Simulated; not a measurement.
# BiP2: a trial structure relaxed, part 2 of 3

Where does BiP2 go from the start given, SiS2 type (I-42d, No. 122)?

DFT PBE, scalar-relativistic, plane waves, PAW.

## (4) Rough relaxation on the coarse mesh (candidate A)

Input file input.yaml:

```yaml
crystal:
  lattice:
    - [-2.2332272792, 2.2332272792, 7.3366780256]
    - [2.2332272792, -2.2332272792, 7.3366780256]
    - [2.2332272792, 2.2332272792, -7.3366780256]
  atoms:
    - { symbol: Bi, position: [0.0, 0.0, 0.0] }
    - { symbol: Bi, position: [0.75, 0.25, 0.5] }
    - { symbol: P, position: [0.375, 0.5526512967, 0.6776512967] }
    - { symbol: P, position: [0.4473487033, 0.125, 0.8223487033] }
    - { symbol: P, position: [0.875, 0.6973487033, 0.3223487033] }
    - { symbol: P, position: [0.3026512967, 0.625, 0.1776512967] }
basis:
  ecutwfc: 420
kpoints:
  mp_grid: { grid: [6, 6, 6] }
hamiltonian:
  xc: pbe
scf:
  occupations: { method: gaussian, width: 0.1 }
  lower_state_search: "off"
output:
  forces: true
  stress: true
  eigenvalues: true
relax:
  adjacent_minimum: "off"
  f_tol: 0.04
  max_steps: 70
  cell: { stress_tol: 0.4 }
```

Started as:

```bash
$ dft run input.yaml --threads 1 --pin off --max-ram 2560MiB --backend cpu --events-out ev --progress --plain --runs-dir out
```

Log:

```text
Warning: RAYON_NUM_THREADS=1 ignored (pool sized by the plan → 1); use --threads N
basis.fft_grid_basis auto: the FFT boxes are laid along the combinations [[1, 0, 1], [0, 1, 1], [0, 0, 1]] of the cell's own vectors, 4.466, 4.466 and 7.988 Å long. The dense box has 30×30×54 points. Along the cell's own vectors, as sized, it would have 54×54×54, 3.24 times as many. Of the 8 symmetry operations that the crystal satisfies within crystal.symmetry.tolerance (time reversal apart; of a slab, those that keep its plane) the dense box along the cell's own vectors carries 8, and the one as laid loses 6 of those. basis.fft_grid_basis: typed keeps the cell's own vectors: state it where this run's energies or levels are differenced outside the engine with another run's, or held beside a run that keeps those vectors.
Engine: dft, aarch64-unknown-linux-gnu
Pseudopotentials: kind: paw
Pseudopotential: Bi, paw, valence charge 15, recommended cutoff 420 eV (normal), Bi.paw
Pseudopotential: P, paw, valence charge 5, recommended cutoff 420 eV (normal), P.paw
Functional definition: PBE
  parameter kappa = 0.804
  parameter beta = 0.06672455060314922
  exchange = pbe_x(kappa = kappa, mu = beta*pi^2/3)
  correlation = pbe_c(beta = beta)
Crystal: 6 atoms, lattice volume = 146.361 Å³
Basis set: ecut = 420 eV, 2857 PW (Γ), FFT grids on a1+a3, a2+a3, a3, exchange–correlation on 60×60×108 points (8 copies of the dense FFT grid, shifted against one another)
Bands: 31, of which v1, the nominal top of the filled ones, is band 25 counted from 1 (24 counted from 0)
Symmetry: 8 space group operations
Space group: I-42d (ITA 122), of the structure as read, at distance tolerance 5.3e-5 Å
k-points: 30 of 216 (time reversal used)
Non-local potential: Bi, projectors of the file, l = 0: 2, l = 1: 2, l = 2: 2, l = 3: 2
Non-local potential: P, projectors of the file, l = 0: 2, l = 1: 2, l = 2: 2
PAW form: soft (Blöchl's): semilocal exchange-correlation on the pseudo side does not see the compensation charge
PAW one-centre angular grid: Bi, 590 points (default); XC on 64 Gauss nodes
PAW one-centre angular grid: P, 110 points (default); XC on 64 Gauss nodes
Initial density: superposition of atomic densities (neutral atoms: chi_scale 0, normalization atom), corrected by the library's trained network
Initial wavefunctions: pseudopotential atomic-orbital guess
Functional: x = pbe(κ = 0.804, μ = 0.2195149727645171), c = pbe(β = 0.06672455060314922)
SCF iter   1: F=—  HF=-27813.541576 eV  |F-HF|=—  |Δ(HF+E_count)|=         —  Δρ=1.87e-3  dr2=4.29e-3  ethr=1.77e-3  ⟨swp⟩=8.5  Hψ=4731  notcnv=0
preconditioner: auto → Kerker (q_TF=auto, 2.281 Å⁻¹)  [metal: Δε(μ)=0.027 eV  Ē_g=7.745 eV  σ=0.100 eV  W_gap=0.15  n_scr=32 (ndim 8)  ℏωp=16.8 eV  f_vac=0.000  D(μ)=3.61/eV (n_scr^D=24)]
SCF iter   2: F=—  HF=-27813.537553 eV  |F-HF|=—  |Δ(HF+E_count)|=   4.02e-3  Δρ=1.17e-3  dr2=1.76e-3  ethr=8.59e-6  ⟨swp⟩=3.0  Hψ=2134  notcnv=0
SCF iter   3: F=—  HF=-27813.538020 eV  |F-HF|=—  |Δ(HF+E_count)|=   4.67e-4  Δρ=3.61e-4  dr2=2.03e-4  ethr=3.51e-6  ⟨swp⟩=3.0  Hψ=1799  notcnv=0
SCF iter   4: F=—  HF=-27813.537952 eV  |F-HF|=—  |Δ(HF+E_count)|=   6.82e-5  Δρ=1.52e-4  dr2=3.27e-5  ethr=4.07e-7  ⟨swp⟩=2.0  Hψ=1613  notcnv=0
SCF iter   5: F=—  HF=-27813.537946 eV  |F-HF|=—  |Δ(HF+E_count)|=   5.25e-6  Δρ=3.06e-5  dr2=1.51e-6  ethr=6.54e-8  ⟨swp⟩=2.0  Hψ=1651  notcnv=0
SCF iter   6: F=—  HF=-27813.537948 eV  |F-HF|=—  |Δ(HF+E_count)|=   1.35e-6  Δρ=1.54e-5  dr2=3.61e-7  ethr=3.02e-9  ⟨swp⟩=2.2  Hψ=1406  notcnv=0
SCF iter   7: F=-27813.537948 eV  HF=-27813.537948 eV  |F-HF|=2.00e-9  |Δ(HF+E_count)|=   4.18e-8  Δρ=3.00e-6  dr2=1.10e-8  ethr=2.00e-10  ⟨swp⟩=10.7  Hψ=4832  notcnv=0
SCF 1 converged in 7 iterations: F = -27813.537948 eV  dr2 = 1.10e-8
relax step   1: F+E_penalty+E_count = -27813.53794763 eV  Δ(F+E_penalty+E_count) = +0.000e0 eV  max|allowed force component| = 3.500e-1 eV/Å  Δτ_max = 0.0000 Å  P = +0.290 GPa  Ω = 146.361 Å³  (7 SCF iters, dr2 threshold 1.00e-7 eV, accepted)
Crystal: 6 atoms, lattice volume = 146.861 Å³
Basis set: ecut = 420 eV, 2873 PW (Γ), FFT grids on a1+a3, a2+a3, a3, exchange–correlation on 60×60×108 points (8 copies of the dense FFT grid, shifted against one another)
Initial density: handed on by an earlier stage of this run
Initial wavefunctions: those handed on with the density
iter 1 solved again at ethr=2.57e-5 eV; its pass at ethr=3.10e-3 eV (dr2=1.29e-2 eV) is discarded
SCF iter   1: F=—  HF=-27813.614197 eV  |F-HF|=—  |Δ(HF+E_count)|=         —  Δρ=2.07e-3  dr2=1.29e-2  ethr=2.57e-5  ⟨swp⟩=2.2  Hψ=6172  notcnv=0
preconditioner: auto → Kerker (q_TF=auto, 2.280 Å⁻¹)  [metal: Δε(μ)=0.080 eV  Ē_g=7.775 eV  σ=0.100 eV  W_gap=0.40  n_scr=32 (ndim 8)  ℏωp=16.8 eV  f_vac=0.000  D(μ)=3.02/eV (n_scr^D=20)]
SCF iter   2: F=—  HF=-27813.611833 eV  |F-HF|=—  |Δ(HF+E_count)|=   2.36e-3  Δρ=1.19e-3  dr2=3.82e-3  ethr=2.57e-5  ⟨swp⟩=1.3  Hψ=948  notcnv=0
SCF iter   3: F=—  HF=-27813.610901 eV  |F-HF|=—  |Δ(HF+E_count)|=   9.32e-4  Δρ=2.43e-4  dr2=1.22e-4  ethr=7.64e-6  ⟨swp⟩=2.1  Hψ=1250  notcnv=0
SCF iter   4: F=—  HF=-27813.610892 eV  |F-HF|=—  |Δ(HF+E_count)|=   9.15e-6  Δρ=6.71e-5  dr2=1.20e-5  ethr=2.45e-7  ⟨swp⟩=2.3  Hψ=1397  notcnv=0
SCF iter   5: F=—  HF=-27813.610894 eV  |F-HF|=—  |Δ(HF+E_count)|=   2.05e-6  Δρ=1.93e-5  dr2=9.62e-7  ethr=2.40e-8  ⟨swp⟩=2.4  Hψ=1514  notcnv=0
SCF iter   6: F=-27813.610894 eV  HF=-27813.610894 eV  |F-HF|=2.58e-8  |Δ(HF+E_count)|=   4.21e-7  Δρ=5.70e-6  dr2=9.15e-8  ethr=1.20e-9  ⟨swp⟩=8.0  Hψ=4533  notcnv=0
SCF 2 converged in 6 iterations: F = -27813.610894 eV  dr2 = 9.15e-8
relax step   2: F+E_penalty+E_count = -27813.61089440 eV  Δ(F+E_penalty+E_count) = -7.295e-2 eV  max|allowed force component| = 2.871e-1 eV/Å  Δτ_max = 0.0479 Å  P = +0.439 GPa  Ω = 146.861 Å³  energy of the carried Pulay correction = -8.295e-5 eV  (6 SCF iters, dr2 threshold 6.00e-7 eV, accepted)
Crystal: 6 atoms, lattice volume = 148.586 Å³
Basis set: ecut = 420 eV, 2921 PW (Γ), FFT grids on a1+a3, a2+a3, a3, exchange–correlation on 60×60×108 points (8 copies of the dense FFT grid, shifted against one another)
iter 1 solved again at ethr=2.32e-5 eV; its pass at ethr=3.10e-3 eV (dr2=1.16e-2 eV) is discarded
SCF iter   1: F=—  HF=-27813.709326 eV  |F-HF|=—  |Δ(HF+E_count)|=         —  Δρ=2.09e-3  dr2=1.18e-2  ethr=2.32e-5  ⟨swp⟩=2.6  Hψ=6305  notcnv=0
preconditioner: auto → Kerker (q_TF=auto, 2.275 Å⁻¹)  [metal: Δε(μ)=0.013 eV  Ē_g=7.757 eV  σ=0.100 eV  W_gap=0.07  n_scr=32 (ndim 8)  ℏωp=16.7 eV  f_vac=0.000  D(μ)=2.14/eV (n_scr^D=10)]
SCF iter   2: F=—  HF=-27813.707255 eV  |F-HF|=—  |Δ(HF+E_count)|=   2.07e-3  Δρ=1.24e-3  dr2=4.07e-3  ethr=2.32e-5  ⟨swp⟩=1.2  Hψ=937  notcnv=0
SCF iter   3: F=—  HF=-27813.706171 eV  |F-HF|=—  |Δ(HF+E_count)|=   1.08e-3  Δρ=2.35e-4  dr2=1.49e-4  ethr=8.14e-6  ⟨swp⟩=2.0  Hψ=1274  notcnv=0
SCF iter   4: F=—  HF=-27813.706153 eV  |F-HF|=—  |Δ(HF+E_count)|=   1.78e-5  Δρ=8.60e-5  dr2=2.29e-5  ethr=2.98e-7  ⟨swp⟩=2.2  Hψ=1296  notcnv=0
SCF iter   5: F=—  HF=-27813.706157 eV  |F-HF|=—  |Δ(HF+E_count)|=   3.27e-6  Δρ=2.60e-5  dr2=1.57e-6  ethr=4.57e-8  ⟨swp⟩=2.1  Hψ=1427  notcnv=0
SCF iter   6: F=-27813.706158 eV  HF=-27813.706158 eV  |F-HF|=6.72e-8  |Δ(HF+E_count)|=   8.17e-7  Δρ=7.88e-6  dr2=1.56e-7  ethr=1.20e-9  ⟨swp⟩=8.1  Hψ=4616  notcnv=0
SCF 3 converged in 6 iterations: F = -27813.706158 eV  dr2 = 1.56e-7
relax step   3: F+E_penalty+E_count = -27813.70615763 eV  Δ(F+E_penalty+E_count) = -9.526e-2 eV  max|allowed force component| = 2.813e-1 eV/Å  Δτ_max = 0.0468 Å  P = +0.032 GPa  Ω = 148.586 Å³  energy of the carried Pulay correction = -3.670e-4 eV  (6 SCF iters, dr2 threshold 6.00e-7 eV, accepted)
Crystal: 6 atoms, lattice volume = 148.936 Å³
Basis set: ecut = 420 eV, 2907 PW (Γ), FFT grids on a1+a3, a2+a3, a3, exchange–correlation on 60×60×108 points (8 copies of the dense FFT grid, shifted against one another)
iter 1 solved again at ethr=1.65e-5 eV; its pass at ethr=3.10e-3 eV (dr2=8.27e-3 eV) is discarded
SCF iter   1: F=—  HF=-27813.783652 eV  |F-HF|=—  |Δ(HF+E_count)|=         —  Δρ=2.30e-3  dr2=8.36e-3  ethr=1.65e-5  ⟨swp⟩=2.3  Hψ=6714  notcnv=0
preconditioner: auto → Kerker (q_TF=auto, 2.275 Å⁻¹)  [metal: Δε(μ)=0.011 eV  Ē_g=7.771 eV  σ=0.100 eV  W_gap=0.06  n_scr=32 (ndim 8)  ℏωp=16.7 eV  f_vac=0.000  D(μ)=2.17/eV (n_scr^D=12)]
SCF iter   2: F=—  HF=-27813.782398 eV  |F-HF|=—  |Δ(HF+E_count)|=   1.25e-3  Δρ=1.38e-3  dr2=3.53e-3  ethr=1.65e-5  ⟨swp⟩=1.1  Hψ=934  notcnv=0
SCF iter   3: F=—  HF=-27813.781485 eV  |F-HF|=—  |Δ(HF+E_count)|=   9.13e-4  Δρ=2.36e-4  dr2=1.88e-4  ethr=7.06e-6  ⟨swp⟩=2.1  Hψ=1409  notcnv=0
SCF iter   4: F=—  HF=-27813.781481 eV  |F-HF|=—  |Δ(HF+E_count)|=   4.27e-6  Δρ=5.83e-5  dr2=7.51e-6  ethr=3.77e-7  ⟨swp⟩=2.3  Hψ=1364  notcnv=0
SCF iter   5: F=—  HF=-27813.781487 eV  |F-HF|=—  |Δ(HF+E_count)|=   5.46e-6  Δρ=1.96e-5  dr2=7.44e-7  ethr=1.50e-8  ⟨swp⟩=2.5  Hψ=1583  notcnv=0
SCF iter   6: F=-27813.781487 eV  HF=-27813.781487 eV  |F-HF|=2.60e-8  |Δ(HF+E_count)|=   7.84e-7  Δρ=5.17e-6  dr2=6.25e-8  ethr=1.20e-9  ⟨swp⟩=8.2  Hψ=4533  notcnv=0
SCF 4 converged in 6 iterations: F = -27813.781487 eV  dr2 = 6.25e-8
relax step   4: F+E_penalty+E_count = -27813.78148744 eV  Δ(F+E_penalty+E_count) = -7.533e-2 eV  max|allowed force component| = 8.717e-2 eV/Å  Δτ_max = 0.0563 Å  P = +0.188 GPa  Ω = 148.936 Å³  energy of the carried Pulay correction = -4.242e-4 eV  (6 SCF iters, dr2 threshold 6.00e-7 eV, accepted)
Crystal: 6 atoms, lattice volume = 150.944 Å³
Basis set: ecut = 420 eV, 2939 PW (Γ), FFT grids on a1+a3, a2+a3, a3, exchange–correlation on 60×60×108 points (8 copies of the dense FFT grid, shifted against one another)
iter 1 solved again at ethr=4.48e-6 eV; its pass at ethr=3.10e-3 eV (dr2=2.24e-3 eV) is discarded
SCF iter   1: F=—  HF=-27813.791098 eV  |F-HF|=—  |Δ(HF+E_count)|=         —  Δρ=1.15e-3  dr2=2.32e-3  ethr=4.48e-6  ⟨swp⟩=2.7  Hψ=6824  notcnv=0
preconditioner: auto → Kerker (q_TF=auto, 2.269 Å⁻¹)  [metal: Δε(μ)=0.029 eV  Ē_g=7.718 eV  σ=0.100 eV  W_gap=0.16  n_scr=32 (ndim 8)  ℏωp=16.6 eV  f_vac=0.000  D(μ)=2.11/eV (n_scr^D=12)]
SCF iter   2: F=—  HF=-27813.790770 eV  |F-HF|=—  |Δ(HF+E_count)|=   3.28e-4  Δρ=6.84e-4  dr2=9.54e-4  ethr=4.48e-6  ⟨swp⟩=1.1  Hψ=932  notcnv=0
SCF iter   3: F=—  HF=-27813.790577 eV  |F-HF|=—  |Δ(HF+E_count)|=   1.93e-4  Δρ=1.32e-4  dr2=5.91e-5  ethr=1.91e-6  ⟨swp⟩=2.0  Hψ=1387  notcnv=0
SCF iter   4: F=—  HF=-27813.790591 eV  |F-HF|=—  |Δ(HF+E_count)|=   1.40e-5  Δρ=4.12e-5  dr2=5.29e-6  ethr=1.18e-7  ⟨swp⟩=2.2  Hψ=1262  notcnv=0
SCF iter   5: F=-27813.790593 eV  HF=-27813.790592 eV  |F-HF|=2.51e-7  |Δ(HF+E_count)|=   1.81e-6  Δρ=1.20e-5  dr2=2.84e-7  ethr=1.20e-9  ⟨swp⟩=6.8  Hψ=5218  notcnv=0
SCF 5 converged in 5 iterations: F = -27813.790593 eV  dr2 = 2.84e-7
relax step   5: F+E_penalty+E_count = -27813.79059274 eV  Δ(F+E_penalty+E_count) = -9.105e-3 eV  max|allowed force component| = 4.420e-2 eV/Å  Δτ_max = 0.0117 Å  P = -0.676 GPa  Ω = 150.944 Å³  energy of the carried Pulay correction = -7.501e-4 eV  (5 SCF iters, dr2 threshold 6.00e-7 eV, accepted)
Crystal: 6 atoms, lattice volume = 149.314 Å³
Basis set: ecut = 420 eV, 2923 PW (Γ), FFT grids on a1+a3, a2+a3, a3, exchange–correlation on 60×60×108 points (8 copies of the dense FFT grid, shifted against one another)
iter 1 solved again at ethr=8.89e-7 eV; its pass at ethr=3.10e-3 eV (dr2=4.45e-4 eV) is discarded
SCF iter   1: F=—  HF=-27813.795056 eV  |F-HF|=—  |Δ(HF+E_count)|=         —  Δρ=3.78e-4  dr2=4.83e-4  ethr=8.89e-7  ⟨swp⟩=2.9  Hψ=5762  notcnv=0
preconditioner: auto → Kerker (q_TF=auto, 2.274 Å⁻¹)  [metal: Δε(μ)=0.027 eV  Ē_g=7.767 eV  σ=0.100 eV  W_gap=0.15  n_scr=32 (ndim 8)  ℏωp=16.6 eV  f_vac=0.000  D(μ)=2.14/eV (n_scr^D=12)]
SCF iter   2: F=—  HF=-27813.794978 eV  |F-HF|=—  |Δ(HF+E_count)|=   7.70e-5  Δρ=2.08e-4  dr2=1.36e-4  ethr=8.89e-7  ⟨swp⟩=1.4  Hψ=996  notcnv=0
SCF iter   3: F=—  HF=-27813.794953 eV  |F-HF|=—  |Δ(HF+E_count)|=   2.55e-5  Δρ=5.25e-5  dr2=7.05e-6  ethr=2.71e-7  ⟨swp⟩=2.1  Hψ=1253  notcnv=0
SCF iter   4: F=-27813.794955 eV  HF=-27813.794955 eV  |F-HF|=1.98e-7  |Δ(HF+E_count)|=   1.56e-6  Δρ=1.46e-5  dr2=5.51e-7  ethr=1.20e-9  ⟨swp⟩=7.7  Hψ=5297  notcnv=0
SCF 6 converged in 4 iterations: F = -27813.794955 eV  dr2 = 5.51e-7
relax step   6: F+E_penalty+E_count = -27813.79495472 eV  Δ(F+E_penalty+E_count) = -4.362e-3 eV  max|allowed force component| = 2.115e-2 eV/Å  Δτ_max = 0.0038 Å  P = -0.040 GPa  Ω = 149.314 Å³  energy of the carried Pulay correction = -4.860e-4 eV  (4 SCF iters, dr2 threshold 6.00e-7 eV, accepted)
Basis set: ecut = 420 eV, 2923 PW (Γ), FFT grids on a1+a3, a2+a3, a3, exchange–correlation on 60×60×120 points (8 copies of the dense FFT grid, shifted against one another)
Initial wavefunctions: pseudopotential atomic-orbital guess (no wavefunctions were taken with the density)
iter 1 solved again at ethr=4.15e-7 eV; its pass at ethr=3.10e-3 eV (dr2=2.08e-4 eV) is discarded
SCF iter   1: F=—  HF=-27813.796161 eV  |F-HF|=—  |Δ(HF+E_count)|=         —  Δρ=5.90e-4  dr2=1.64e-5  ethr=4.15e-7  ⟨swp⟩=5.0  Hψ=8020  notcnv=0
preconditioner: auto → Kerker (q_TF=auto, 2.274 Å⁻¹)  [metal: Δε(μ)=0.027 eV  Ē_g=7.766 eV  σ=0.100 eV  W_gap=0.15  n_scr=32 (ndim 8)  ℏωp=16.6 eV  f_vac=0.000  D(μ)=2.16/eV (n_scr^D=12)]
SCF iter   2: F=—  HF=-27813.799033 eV  |F-HF|=—  |Δ(HF+E_count)|=   2.87e-3  Δρ=3.00e-4  dr2=4.22e-6  ethr=3.28e-8  ⟨swp⟩=2.0  Hψ=1202  notcnv=0
SCF iter   3: F=—  HF=-27813.800023 eV  |F-HF|=—  |Δ(HF+E_count)|=   9.90e-4  Δρ=6.97e-6  dr2=7.41e-8  ethr=8.45e-9  ⟨swp⟩=2.0  Hψ=1429  notcnv=0
SCF iter   4: F=—  HF=-27813.800023 eV  |F-HF|=—  |Δ(HF+E_count)|=   8.08e-8  Δρ=3.75e-6  dr2=2.85e-8  ethr=1.48e-10  ⟨swp⟩=2.4  Hψ=1450  notcnv=0
SCF iter   5: F=-27813.800023 eV  HF=-27813.800023 eV  |F-HF|=1.23e-9  |Δ(HF+E_count)|=   6.95e-8  Δρ=7.73e-7  dr2=5.35e-10  ethr=7.68e-12  ⟨swp⟩=6.3  Hψ=4892  notcnv=0
SCF 7 converged in 5 iterations: F = -27813.800023 eV  dr2 = 5.35e-10
relax step   7: F+E_penalty+E_count = -27813.80002304 eV  Δ(F+E_penalty+E_count) = -5.068e-3 eV  max|allowed force component| = 2.105e-2 eV/Å  Δτ_max = 0.0000 Å  P = +0.018 GPa  Ω = 149.314 Å³  stress off target by 1.64e-1 GPa  SCF on the basis re-selected at this cell (its energy is not comparable with the rows above)  (5 SCF iters)
basis re-selected at this cell: Δ(F+E_penalty+E_count) = -5.068e-3 eV, ΔP = +0.058 GPa vs the last step (what re-selecting the basis moved, of the pressure what is left beyond the Pulay correction that the steps carried, after the strain that the cell walked since its last selection, with what the two solves' SCF thresholds leave and, on support functions, any second-order correction that the steps lacked; it is no measure of the basis error at this ecutwfc). The dense FFT grid was sized anew with the basis: this SCF ran on 30×30×60 points, the steps before it on 30×30×54, so part of this shift can come from that change (see relax.cell in the input reference). This SCF's stress stands 1.64e-1 GPa from its target on what of the cell is left free (relax.cell.stress_tol is 4.00e-1 GPa) and its largest allowed force component is 2.11e-2 eV/Å (relax.f_tol is 4.00e-2 eV/Å): within both
SCF converged after 5 iterations
Free energy (F): -27813.800023 eV
Harris-Foulkes:  -27813.800023 eV  (|F-HF|=1.23e-9)
Internal energy: -27813.789216 eV  (E = F + TS)
E sigma→0 (E₀):  -27813.794620 eV
Entropy (-TS):   -0.010807 eV (-1.801 meV/atom)
Fermi energy:    8.397352 eV
--- Per-component energies (eV) ---
  E_band       = -224.105982
  E_kinetic    = 877.977922
  E_local      = -3557.522192  (includes V_loc(G=0)·N_el)
  E_nonlocal   = 1257.012782
  E_hartree    = 1163.908378
  E_xc         = -546.107100
  E_vxc        = -528.137521  (∫ρ·V_xc dr)
  E_paw        = -23602.516353  (= ΣΔE_a)
  E_vpaw       = -601.252642  (= ΣTr[D̂ρ^β])
  E_aug_tail   = -0.000866  (compensation charges beyond the density's cutoff)
  E_ewald      = -3406.541788
  E_smearing   = -0.010807  (= −TS)
  E_closure    = -0.000000  (closes the sum)
  Σ components = -27813.800023   (vs F -27813.800023, Δ=0.00e0)
--- Forces (eV/Å), atoms counted from 1 ---
  atom   1  Bi     0.00000000    -0.00000000    -0.00000000
  atom   2  Bi    -0.00000000    -0.00000000     0.00000000
  atom   3  P      0.02105076    -0.00000000     0.00000000
  atom   4  P     -0.00000000    -0.02105076     0.00000000
  atom   5  P     -0.02105076    -0.00000000     0.00000000
  atom   6  P     -0.00000000     0.02105076     0.00000000
  max |Σ_I F_I| component: 4.79e-16 eV/Å
--- Stress (GPa, compression-positive) ---
       -0.054508       0.000000       0.000000
        0.000000      -0.054508      -0.000000
        0.000000      -0.000000       0.164101
  P = ⅓ Tr σ = 0.0184 GPa (0.184 kbar)
--- Band table (eV; the first three rows and the last of 30) ---
  k-point 0: bands = ["-14.8423", "-14.8419", "-14.8370", "-14.8370", "-14.8361", "-14.8333", "-14.8333", "-14.8293", "-14.8195", "-14.8182", "-5.6631", "-4.4503", "-3.1928", "-0.8683", "1.3070", "1.3070", "2.7614", "3.3104", "4.7771", "5.4914", "5.8911", "5.8911", "6.4711", "7.7240", "7.7240", "8.1311", "9.6926", "9.6926", "10.9411", "11.6502", "12.0113"]
  k-point 1: bands = ["-14.8393", "-14.8386", "-14.8368", "-14.8368", "-14.8351", "-14.8345", "-14.8321", "-14.8272", "-14.8214", "-14.8203", "-5.2883", "-4.1539", "-3.0674", "-1.4527", "0.3876", "0.4127", "3.2685", "3.9052", "4.7132", "4.9645", "6.0419", "6.3984", "6.7750", "7.4148", "7.7937", "8.1020", "8.7052", "9.8841", "10.7729", "10.9066", "11.1012"]
  k-point 2: bands = ["-14.8422", "-14.8414", "-14.8401", "-14.8396", "-14.8284", "-14.8280", "-14.8268", "-14.8238", "-14.8202", "-14.8201", "-4.2140", "-3.4586", "-2.7565", "-2.3329", "-0.8692", "-0.8150", "2.6795", "3.6388", "4.6751", "5.2052", "5.6715", "5.8026", "6.3402", "6.9304", "7.9866", "8.6596", "9.2031", "9.8259", "10.9887", "11.5293", "11.6611"]
  k-point 29: bands = ["-14.8422", "-14.8422", "-14.8391", "-14.8391", "-14.8326", "-14.8326", "-14.8311", "-14.8311", "-14.8187", "-14.8187", "-5.2427", "-5.2427", "-1.9172", "-1.9172", "1.2988", "1.2988", "3.2180", "3.2180", "4.7784", "4.7784", "6.3756", "6.3756", "6.8362", "6.8362", "7.4668", "7.4668", "10.6291", "10.6291", "11.4688", "11.4688", "11.4977"]
--- Relaxed structure (6 steps of the walk, 6 accepted, 1 SCFs on fresh bases) ---
  F+E_penalty+E_count = -27813.80002304 eV   max|allowed force component| = 2.105e-2 eV/Å   (the final SCF, on the basis selected at the relaxed cell)
  cell:  # Å, volume = 149.3139 Å³
    - [-2.1394543201679213, 2.1394543201679213, 8.155190513308963]
    - [2.1394543201679213, -2.1394543201679213, 8.155190513308963]
    - [2.1394543201679213, 2.1394543201679213, -8.155190513308963]
  atoms:
    - { symbol: Bi, position: [5.178524944994212e-19, -8.415103035615541e-19, -3.2365780906213286e-19] }
    - { symbol: Bi, position: [0.7500000000000002, 0.25, 0.5000000000000001] }
    - { symbol: P, position: [0.37500000000000006, 0.5170520445760354, 0.6420520445760354] }
    - { symbol: P, position: [0.48294795542396457, 0.12499999999999994, 0.8579479554239646] }
    - { symbol: P, position: [0.8750000000000002, 0.7329479554239647, 0.3579479554239646] }
    - { symbol: P, position: [0.2670520445760356, 0.6250000000000002, 0.1420520445760354] }
```

Wall time 1.8 min (1 thread of Arm Neoverse V1, shared host); peak memory 0.4 GiB.

Relaxation path:

```
step  E - E(step 1) (eV/cell)  largest force component (eV/Å)  pressure (GPa)  volume (Å³)
   1                   0.0000                          0.3500            0.29       146.36
   2                  -0.0729                          0.2871            0.44       146.86
   3                  -0.1682                          0.2813            0.03       148.59
   4                  -0.2435                          0.0872            0.19       148.94
   5                  -0.2526                          0.0442           -0.68       150.94
   6                  -0.2570                          0.0211           -0.04       149.31
   7                  -0.2621                          0.0211            0.02       149.31
```

Step 1 is the start. Step 7 repeats the geometry before it on a plane-wave basis chosen anew for that cell, so its energy need not be comparable with the rows above.

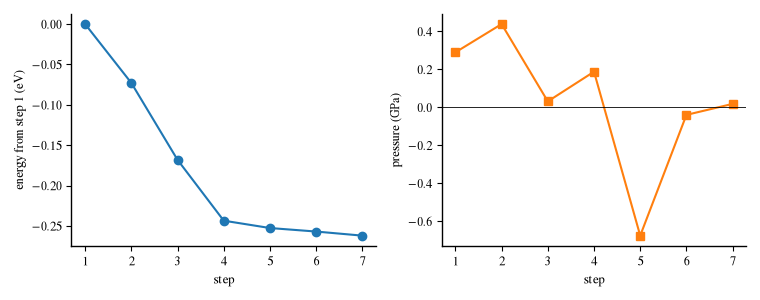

Energy and pressure along the relaxation.

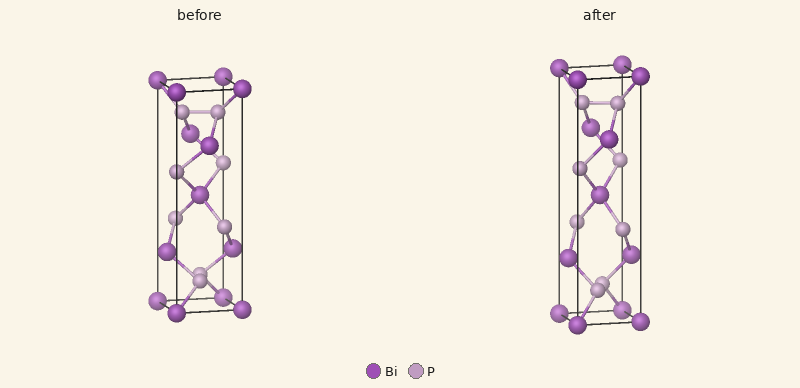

Before and after, at one scale.

Lengths and angles in the start's conventional setting:

|  | before | after | change |
| --- | --- | --- | --- |
| a (Å) | 4.466 | 4.279 | -4.2 % |
| b (Å) | 4.466 | 4.279 | -4.2 % |
| c (Å) | 14.673 | 16.310 | +11.2 % |
| volume (Å³/atom) | 24.39 | 24.89 | +2.0 % |
| shortest distance (Å) | 2.325 | 2.330 | +0.2 % |
| space group (0.01 Å) | I-42d | I-42d | same |

Forces and stress were held to the start's 8 operations: a distortion of lower symmetry was not tested.

(Continued in part 3 of 3.)
